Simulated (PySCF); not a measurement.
**C₇H₉F: a tour of settings**

Which settings matter for C₇H₉F (`C=C/C=C(/F)C(=C)C`)?

Programs: PySCF 2.14.0, with density-fitted response routines of our own. Each step states its level of theory. These are calculated values for one molecule, in the gas phase or a continuum, unless marked as measured. Atoms count from 0, in the outputs and in this text.

### 1 The molecule as given

17 atoms, charge 0, multiplicity 1; geometry from: GFN2-xTB.

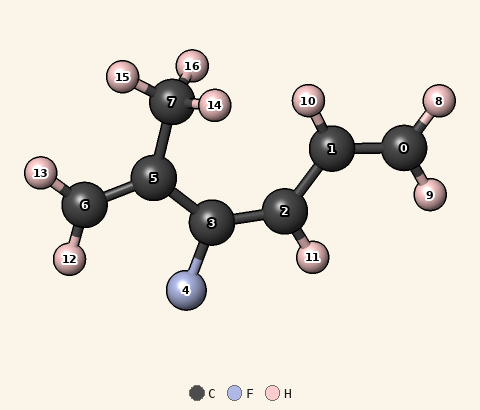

As it starts; carbon dark grey, fluorine light blue, hydrogen pink, atoms numbered.

### 2 J couplings: WP04/def2-SVP

The job: settings as JSON, then the geometry in Å.

```
{"job": {"kind": "j", "xc": "WP04", "basis": "def2-SVP", "scf": {"conv": 1e-11}}, "charge": 0, "multiplicity": 1}
C      2.909400    -0.177325     1.199511
C      1.731146    -0.000701     0.602186
C      0.565848    -0.749175     0.983614
C     -0.693235    -0.716363     0.510768
F     -1.538213    -1.589566     1.134070
C     -1.359952     0.053016    -0.529443
C     -2.657863    -0.145934    -0.777060
C     -0.580805     1.064587    -1.314671
H      3.779883     0.385166     0.910613
H      3.040797    -0.890108     1.996523
H      1.650298     0.724166    -0.189726
H      0.730140    -1.458725     1.786670
H     -3.245093    -0.863834    -0.232112
H     -3.170216     0.412485    -1.541373
H     -0.177214     1.833090    -0.657786
H     -1.231007     1.543405    -2.042743
H      0.239087     0.587847    -1.848950
```

Method: WP04/def2-SVP indirect spin-spin coupling, non-relativistic, gas phase.

Run with:

```
$ OMP_NUM_THREADS=1 python probes_run.py task.json out
```

One launch serves the whole session: the jobs run in the order shown.

Standard output:

```text
final grid: 138408 points
cycle   1  E = -380.1040070475  dE =  8.373e-01  |g| = 8.561e-01  |ddm| = 4.690e+00
cycle   2  E = -379.9517770313  dE =  1.522e-01  |g| = 1.253e+00  |ddm| = 1.926e+00
cycle   3  E = -380.2471741068  dE = -2.954e-01  |g| = 2.314e-01  |ddm| = 1.227e+00
cycle   4  E = -380.2610203405  dE = -1.385e-02  |g| = 6.989e-02  |ddm| = 3.357e-01
cycle   5  E = -380.2621689704  dE = -1.149e-03  |g| = 3.363e-02  |ddm| = 1.080e-01
cycle   6  E = -380.2624441872  dE = -2.752e-04  |g| = 5.843e-03  |ddm| = 3.464e-02
cycle   7  E = -380.2624507318  dE = -6.545e-06  |g| = 3.012e-03  |ddm| = 8.578e-03
cycle   8  E = -380.2624531084  dE = -2.377e-06  |g| = 8.325e-04  |ddm| = 3.751e-03
cycle   9  E = -380.2624533180  dE = -2.097e-07  |g| = 1.769e-04  |ddm| = 1.155e-03
cycle  10  E = -380.2624533225  dE = -4.462e-09  |g| = 1.339e-04  |ddm| = 2.985e-04
cycle  11  E = -380.2624533268  dE = -4.365e-09  |g| = 2.389e-05  |ddm| = 1.337e-04
cycle  12  E = -380.2624533270  dE = -1.291e-10  |g| = 6.452e-06  |ddm| = 2.896e-05
cycle  13  E = -380.2624533270  dE = -7.390e-12  |g| = 3.856e-06  |ddm| = 1.136e-05
cycle  14  E = -380.2624533270  dE = -4.889e-12  |g| = 2.179e-06  |ddm| = 6.139e-06
converged SCF energy = -380.2624533270

Indirect spin-spin couplings (Hz)
  i      j    bonds     total        FC       PSO       DSO        SD
  0 C    1 C    1    206.416   215.206    -8.941     0.152         -
  0 C    2 C    2    -15.133   -15.161     0.055    -0.027         -
  0 C    3 C    3     28.586    27.948     0.701    -0.062         -
  0 C    4 F    4     31.350    19.393     1.955    -0.213    10.216
  0 C    5 C    4     -9.863    -9.839     0.019    -0.043         -
  0 C    6 C    5     10.448    10.463     0.040    -0.056         -
  0 C    7 C    5      1.231     1.232     0.032    -0.032         -
  0 C    8 H    1    246.175   245.432     0.176     0.568         -
  0 C    9 H    1    238.652   237.914     0.132     0.605         -
  0 C   10 H    2     -9.475    -7.744    -1.236    -0.495         -
  0 C   11 H    3      9.373     9.622    -0.284     0.035         -
  0 C   12 H    6     -3.516    -3.448     0.138    -0.205         -
  0 C   13 H    6     -3.646    -3.575     0.132    -0.203         -
  0 C   14 H    6     -1.547    -1.528     0.049    -0.068         -
  0 C   16 H    6     -1.553    -1.533     0.049    -0.068         -
  1 C    2 C    1    159.257   162.146    -3.138     0.250         -
  1 C    3 C    2     -9.263    -9.258    -0.016     0.011         -
  1 C    4 F    3      8.514    11.536     0.631    -0.276    -3.377
  1 C    5 C    3      8.442     8.486    -0.068     0.025         -
  1 C    6 C    4     -9.065    -9.038     0.024    -0.051         -
  1 C    7 C    4      2.067     2.066    -0.049     0.050         -
  1 C    8 H    2     -7.879    -6.089    -1.274    -0.516         -
  1 C    9 H    2    -11.693    -9.838    -1.350    -0.506         -
  1 C   10 H    1    238.373   237.346     0.077     0.950         -
  1 C   11 H    2     -6.922    -6.260    -0.471    -0.192         -
  1 C   12 H    5      2.950     3.045     0.127    -0.221         -
  1 C   13 H    5      3.170     3.248     0.119    -0.197         -
  1 C   14 H    5      2.295     2.249    -0.268     0.314         -
  1 C   15 H    5      1.730     1.804     0.121    -0.195         -
  1 C   16 H    5      2.318     2.272    -0.269     0.315         -
  2 C    3 C    1    238.028   245.895    -8.163     0.296         -
  2 C    4 F    2     92.270    94.197   -13.067    -0.063    11.203
  2 C    5 C    2     -3.415    -3.387    -0.022    -0.005         -
  2 C    6 C    3     17.824    17.292     0.616    -0.084         -
  2 C    7 C    3      0.997     1.035    -0.052     0.014         -
  2 C    8 H    3     18.524    18.755     0.228    -0.459         -
  2 C    9 H    3     13.461    13.561    -0.175     0.074         -
  2 C   10 H    2     -1.553    -0.940    -0.410    -0.204         -
  2 C   11 H    1    237.674   236.370     0.244     1.060         -
  2 C   12 H    4     -5.217    -5.199     0.288    -0.307         -
  2 C   13 H    4     -4.523    -4.536     0.361    -0.349         -
  2 C   14 H    4     -2.518    -2.467    -0.167     0.116         -
  2 C   15 H    4     -0.754    -0.627     0.186    -0.312         -
  2 C   16 H    4     -2.527    -2.475    -0.168     0.115         -
  3 C    4 F    1   -419.897  -419.406    -1.398     1.048    -0.140
  3 C    5 C    1    175.457   178.359    -3.246     0.344         -
  3 C    6 C    2    -19.385   -19.558     0.165     0.008         -
  3 C    7 C    2      7.818     7.844    -0.065     0.039         -
  3 C    8 H    4     -4.306    -4.364     0.322    -0.265         -
  3 C    9 H    4     -6.282    -6.343     0.237    -0.176         -
  3 C   10 H    3      4.427     4.549    -0.237     0.115         -
  3 C   11 H    2    -17.715   -16.144    -1.443    -0.128         -
  3 C   12 H    3     11.573    11.646    -0.130     0.058         -
  3 C   13 H    3     15.130    15.332     0.214    -0.416         -
  3 C   14 H    3      4.078     4.052    -0.112     0.138         -
  3 C   15 H    3     10.630    10.717     0.245    -0.331         -
  3 C   16 H    3      4.072     4.046    -0.112     0.137         -
  4 F    5 C    2     59.762    62.298    -5.446     0.034     2.875
  4 F    6 C    3      6.466    13.292    -1.713     0.078    -5.191
  4 F    7 C    3     11.357    11.504    -0.616    -0.306     0.774
  4 F    8 H    5     -5.055    -4.879     1.146    -0.978    -0.344
  4 F    9 H    5     -5.689    -6.063     0.890    -0.420    -0.096
  4 F   10 H    4      1.287     2.271     0.376    -1.188    -0.173
  4 F   11 H    3     24.570    27.925    -2.831     0.529    -1.053
  4 F   12 H    4      4.849     4.521    -1.694     1.511     0.512
  4 F   13 H    4      8.643     9.273     1.033    -1.423    -0.241
  4 F   14 H    4      1.021     1.468     0.416    -1.058     0.195
  4 F   15 H    4      6.457     6.926     0.679    -1.298     0.149
  4 F   16 H    4      1.007     1.456     0.415    -1.061     0.197
  5 C    6 C    1    210.742   219.486    -8.959     0.215         -
  5 C    7 C    1    109.721   110.466    -0.987     0.243         -
  5 C    8 H    5      3.171     3.238     0.091    -0.158         -
  5 C    9 H    5      3.046     3.123     0.103    -0.180         -
  5 C   10 H    4     -1.610    -1.619    -0.203     0.212         -
  5 C   11 H    3      9.656     9.856     0.206    -0.406         -
  5 C   12 H    2    -11.235    -9.431    -1.447    -0.356         -
  5 C   13 H    2     -8.225    -6.417    -1.439    -0.369         -
  5 C   14 H    2    -14.558   -14.574     0.019    -0.003         -
  5 C   15 H    2     -7.991    -7.761    -0.176    -0.053         -
  5 C   16 H    2    -14.581   -14.598     0.019    -0.003         -
  6 C    7 C    2     -3.097    -2.822    -0.241    -0.034         -
  6 C    8 H    6     -3.564    -3.508     0.141    -0.196         -
  6 C    9 H    6     -3.417    -3.345     0.123    -0.195         -
  6 C   10 H    5      1.593     1.645     0.128    -0.180         -
  6 C   11 H    4     -3.022    -2.996     0.328    -0.354         -
  6 C   12 H    1    245.647   244.996    -0.086     0.737         -
  6 C   13 H    1    243.837   243.095     0.055     0.686         -
  6 C   14 H    3     10.793    11.013     0.145    -0.365         -
  6 C   15 H    3      6.535     6.789    -0.328     0.074         -
  6 C   16 H    3     10.815    11.036     0.145    -0.365         -
  7 C    8 H    6     -0.242    -0.221     0.065    -0.086         -
  7 C   10 H    5      0.293     0.135    -0.329     0.487         -
  7 C   11 H    4     -0.788    -0.677     0.219    -0.330         -
  7 C   12 H    3     11.618    11.840     0.267    -0.489         -
  7 C   13 H    3      8.138     8.206    -0.081     0.013         -
  7 C   14 H    1    185.382   183.877     0.769     0.736         -
  7 C   15 H    1    191.679   190.224     0.757     0.698         -
  7 C   16 H    1    185.329   183.823     0.769     0.736         -
  8 H    9 H    2     -5.241    -4.417     2.796    -3.619         -
  8 H   10 H    3      8.506     8.921     0.100    -0.515         -
  8 H   11 H    4     -2.287    -1.657     1.041    -1.670         -
  8 H   12 H    7      0.894     1.157     0.515    -0.778         -
  8 H   13 H    7      0.979     1.198     0.448    -0.667         -
  8 H   14 H    7      0.536     0.558     0.047    -0.069         -
  8 H   16 H    7      0.540     0.561     0.046    -0.067         -
  9 H   10 H    3     11.986    13.524     1.721    -3.258         -
  9 H   11 H    4     -1.111    -1.676    -1.158     1.722         -
  9 H   12 H    7      0.882     1.106     0.419    -0.643         -
  9 H   13 H    7      0.887     1.147     0.510    -0.770         -
  9 H   14 H    7      0.335     0.569     0.451    -0.685         -
  9 H   16 H    7      0.337     0.572     0.453    -0.687         -
 10 H   11 H    3      8.246     9.314     1.770    -2.838         -
 10 H   12 H    6     -0.846    -0.542     0.614    -0.918         -
 10 H   13 H    6     -0.732    -0.554     0.437    -0.615         -
 10 H   14 H    6      0.243    -0.707    -2.018     2.968         -
 10 H   15 H    6     -0.235    -0.122     0.447    -0.560         -
 10 H   16 H    6      0.244    -0.712    -2.035     2.992         -
 11 H   12 H    5      1.268     1.623     0.731    -1.086         -
 11 H   13 H    5      1.807     2.265     0.964    -1.422         -
 11 H   14 H    5      0.361     0.750     0.723    -1.112         -
 11 H   15 H    5     -0.428     0.064     1.045    -1.537         -
 11 H   16 H    5      0.363     0.754     0.725    -1.115         -
 12 H   13 H    2     -5.585    -4.870     2.577    -3.291         -
 12 H   14 H    4     -3.068    -2.485     1.111    -1.693         -
 12 H   15 H    4     -0.463     0.147     1.027    -1.637         -
 12 H   16 H    4     -3.083    -2.501     1.110    -1.692         -
 13 H   14 H    4     -3.139    -2.776     0.741    -1.104         -
 13 H   16 H    4     -3.149    -2.787     0.739    -1.101         -
 14 H   15 H    2    -14.971   -14.480     1.982    -2.473         -
 14 H   16 H    2    -16.379   -15.968     2.002    -2.413         -
 15 H   16 H    2    -14.986   -14.497     1.982    -2.471         -
```

It took 86 s on 1 thread, shared host.

It converged, yet the result is unsound: the state lies near a triplet instability (lowest triplet Hessian root 0.043 Eh), which can inflate the couplings, so they are set aside.

### 3 Nuclear shieldings: OLYP/pcSseg-1

The job, as its differences from that of step 2:

```diff
@@ -1,2 +1,2 @@
-{"job": {"kind": "j", "xc": "WP04", "basis": "def2-SVP", "scf": {"conv": 1e-11}}, "charge": 0, "multiplicity": 1}
+{"job": {"kind": "nmr", "xc": "OLYP", "basis": "pcSseg-1", "pop": false, "scf": {"aux": "def2-qzvpp-jkfit"}}, "charge": 0, "multiplicity": 1}
 C      2.909400    -0.177325     1.199511
```

With the program's defaults for keys left out, this is: GIAO OLYP/pcSseg-1 NMR shielding, non-relativistic, gas phase.

Standard output:

```text
final grid: 138408 points
cycle   1  E = -371.6521304812  dE =  8.067e-01  |g| = 6.978e-01  |ddm| = 3.930e+00
cycle   2  E = -371.4665659774  dE =  1.856e-01  |g| = 1.142e+00  |ddm| = 1.658e+00
cycle   3  E = -371.7382419674  dE = -2.717e-01  |g| = 3.014e-01  |ddm| = 1.150e+00
cycle   4  E = -371.7652204952  dE = -2.698e-02  |g| = 8.422e-02  |ddm| = 4.119e-01
cycle   5  E = -371.7668314768  dE = -1.611e-03  |g| = 4.550e-02  |ddm| = 1.164e-01
cycle   6  E = -371.7673241905  dE = -4.927e-04  |g| = 1.474e-02  |ddm| = 5.185e-02
cycle   7  E = -371.7673778641  dE = -5.367e-05  |g| = 5.147e-03  |ddm| = 1.689e-02
cycle   8  E = -371.7673842278  dE = -6.364e-06  |g| = 1.864e-03  |ddm| = 5.825e-03
cycle   9  E = -371.7673852119  dE = -9.841e-07  |g| = 3.991e-04  |ddm| = 2.136e-03
cycle  10  E = -371.7673852402  dE = -2.833e-08  |g| = 2.296e-04  |ddm| = 5.400e-04
cycle  11  E = -371.7673852520  dE = -1.177e-08  |g| = 4.546e-05  |ddm| = 2.315e-04
cycle  12  E = -371.7673852525  dE = -4.916e-10  |g| = 1.357e-05  |ddm| = 5.728e-05
converged SCF energy = -371.7673852525

GIAO shielding tensors (ppm)
atom      isotropic    diamagn.    paramagn.     s11        s22        s33       span
  0 C       65.370     250.311    -184.942    -30.764     72.735    154.138    184.903
  1 C       51.509     255.404    -203.895    -54.710     47.138    162.099    216.809
  2 C       67.973     255.998    -188.025     -0.165     75.470    128.614    128.780
  3 C       22.179     249.362    -227.184    -50.977     46.325     71.188    122.165
  4 F      258.671     478.956    -220.285    183.014    289.184    303.814    120.800
  5 C       46.402     259.841    -213.440    -57.262     49.392    147.076    204.338
  6 C       65.857     246.107    -180.251    -26.051     70.851    152.769    178.820
  7 C      158.646     248.660     -90.014    145.623    154.574    175.741     30.119
  8 H       26.487      29.344      -2.857     23.927     25.579     29.954      6.027
  9 H       26.362      30.801      -4.440     23.452     25.840     29.793      6.341
 10 H       24.777      35.064     -10.288     21.846     21.881     30.604      8.759
 11 H       25.618      32.973      -7.354     23.064     23.910     29.882      6.818
 12 H       25.987      31.257      -5.270     23.837     23.858     30.267      6.431
 13 H       26.464      29.552      -3.088     23.824     25.655     29.911      6.086
 14 H       29.439      31.444      -2.005     25.861     28.560     33.895      8.034
 15 H       29.759      29.861      -0.102     25.850     29.162     34.266      8.416
 16 H       29.434      31.451      -2.016     25.847     28.561     33.896      8.049
```

It took 1.8 min on 1 thread, shared host.

Shifts follow as δ = σ(reference) − σ, with reference shieldings (ppm) from runs at the same level and on the same kind of geometry: 1H TMS 31.74, 13C TMS 183.3, 19F CFCl3 147.9. The references are single molecules in the gas phase, so shifts against H2O, NH3, PH3, H3PO4 or CFCl3 are not on the usual liquid scales and can be off by tens of ppm. Atoms listed in one row are averaged.

```
        atoms                           environment  σ (ppm)  δ (ppm)
           C3       fully substituted alkene carbon     22.2    161.1
           C5       fully substituted alkene carbon     46.4    136.9
           C1                             alkene CH     51.5    131.8
           C0                  terminal =CH2 carbon     65.4    117.9
           C6                  terminal =CH2 carbon     65.9    117.5
           C2                             alkene CH     68.0    115.3
           C7                 allylic methyl carbon    158.6     24.7
          H10              hydrogen on an alkene CH    24.78     6.97
          H11              hydrogen on an alkene CH    25.62     6.12
          H12    hydrogen on a terminal =CH2 carbon    25.99     5.75
           H9    hydrogen on a terminal =CH2 carbon    26.36     5.38
          H13    hydrogen on a terminal =CH2 carbon    26.46     5.28
           H8    hydrogen on a terminal =CH2 carbon    26.49     5.26
H14, H15, H16  hydrogen on an allylic methyl carbon    29.54     2.20
           F4                      vinylic fluorine    258.7   -110.8
```

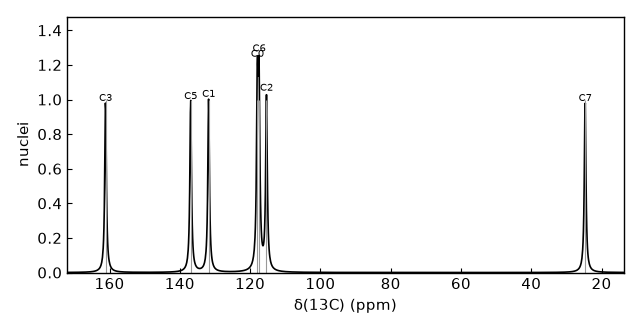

13C lines at the computed shifts, without couplings. Lines are broadened to a width of 0.55 ppm (Lorentzian).

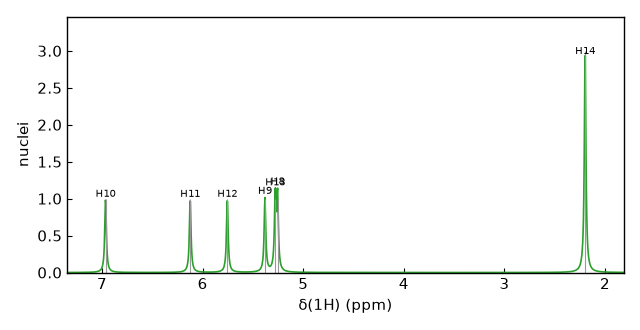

1H lines at the computed shifts, without couplings. Lines are broadened to a width of 0.02 ppm (Lorentzian).

The fields below are evaluated on a grid from the run's orbitals.

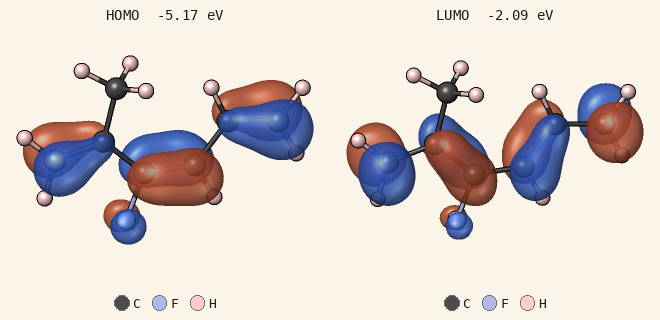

Frontier orbitals at OLYP/pcSseg-1; each surface holds 70 % of the orbital's density, blue and red mark the sign.

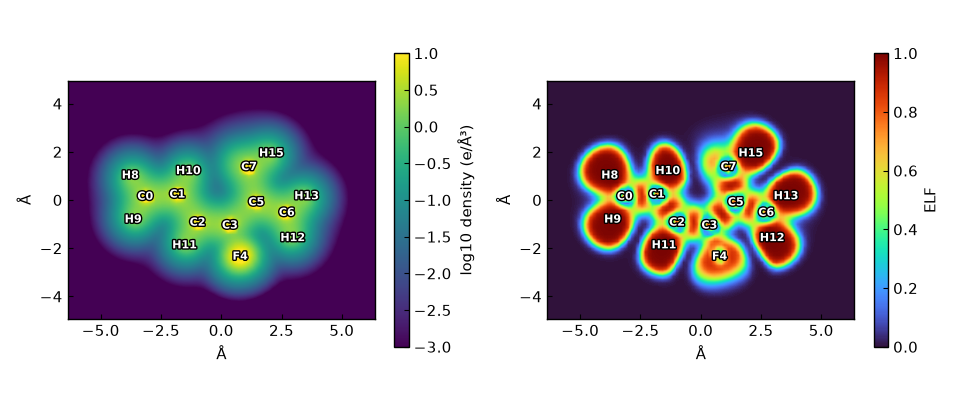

Density (left) and ELF (right) in a plane through or near 15 of the atoms.

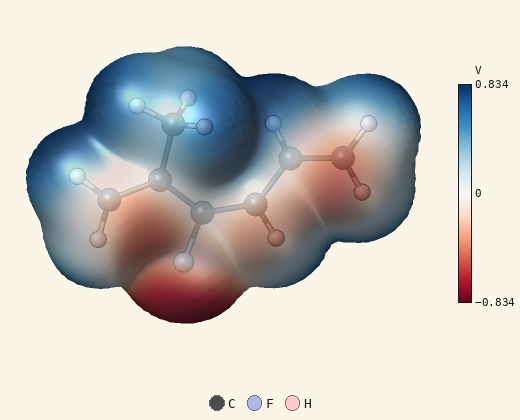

Electrostatic potential on the surface of density 0.002 e/bohr³; red is low, blue high. It runs from -0.77 V near F4 to 0.83 V near H10.

(Part 1 of 2 ends here.)
